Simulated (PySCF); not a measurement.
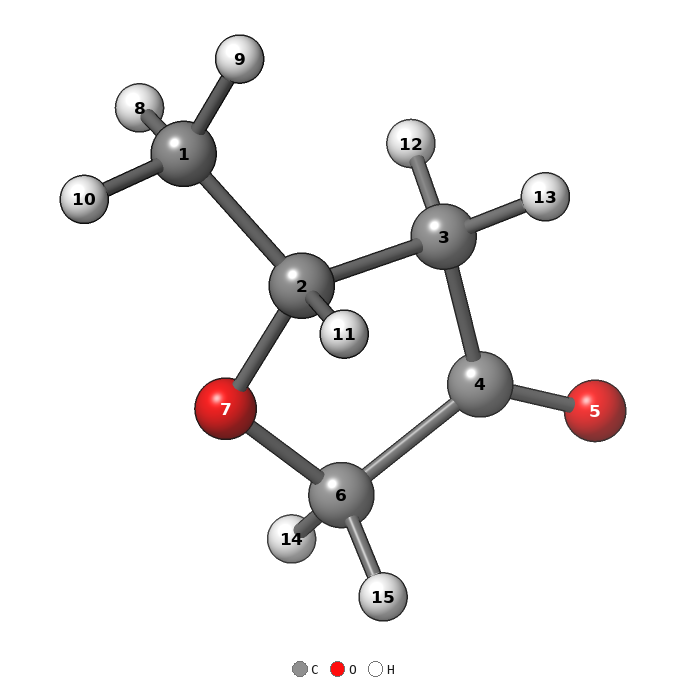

The atoms are numbered. The geometry was computed by an optimisation with GFN2-xTB. No frequency run is at hand to confirm it as a minimum.

Estimate the angles C1–C2–C3, C1–C2–H11, C2–C1–H8, C2–C3–H13, C2–O7–C6, C3–C4–O5, C3–C4–C6, C4–C3–H12, C4–C6–O7, C4–C6–H14, O5–C4–C6, O7–C6–H15.

```json
{"angle": "C1–C2–C3", "degrees": "114.3"}
{"angle": "C1–C2–H11", "degrees": "109.8"}
{"angle": "C2–C1–H8", "degrees": "109.9"}
{"angle": "C2–C3–H13", "degrees": "114.1"}
{"angle": "C2–O7–C6", "degrees": "108.5"}
{"angle": "C3–C4–O5", "degrees": "127.7"}
{"angle": "C3–C4–C6", "degrees": "105.8"}
{"angle": "C4–C3–H12", "degrees": "108.1"}
{"angle": "C4–C6–O7", "degrees": "107.0"}
{"angle": "C4–C6–H14", "degrees": "112.3"}
{"angle": "O5–C4–C6", "degrees": "126.5"}
{"angle": "O7–C6–H15", "degrees": "111.4"}
```

Cost: the TDDFT B3LYP/def2-SVPD run behind this (15 atoms in its input) took 30 s of wall time on one thread (processor not recorded).
